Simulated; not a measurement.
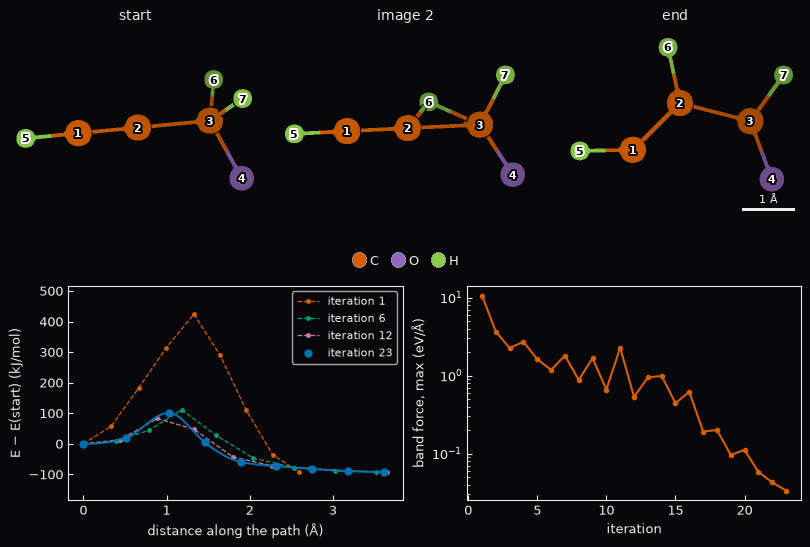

NEB run on C₃H₃O (multiplicity 2). Images are numbered from 0 (start) to 8 (end). The plot follows the band through its iterations. Style: ball-and-stick. Shown at a tilt.

The calculation used UKS PBE0-D4/def2-SVP. Settings: 7 movable images; climbing image; force threshold 0.05 eV/Å; iteration limit 60; starting path through a guess of the saddle point.

Judge this run.

The result is final at these settings. The band converged in 23 iterations. The largest component of the band force went from 11 to 0.033 eV/Å. The climbing image converged on the top of the path. Its vibrational analysis gives one imaginary mode (1328i cm⁻¹), as a transition state must have. The first iteration put the highest image at 424.1 kJ/mol. The energy climbs by 101.6 kJ/mol to image 2 and then falls by 193.4 kJ/mol, so the end point sits at −91.8 kJ/mol.

Cost: 4.5 min on 2 threads of Arm Neoverse V1 (shared host), peak memory 0.18 GiB.
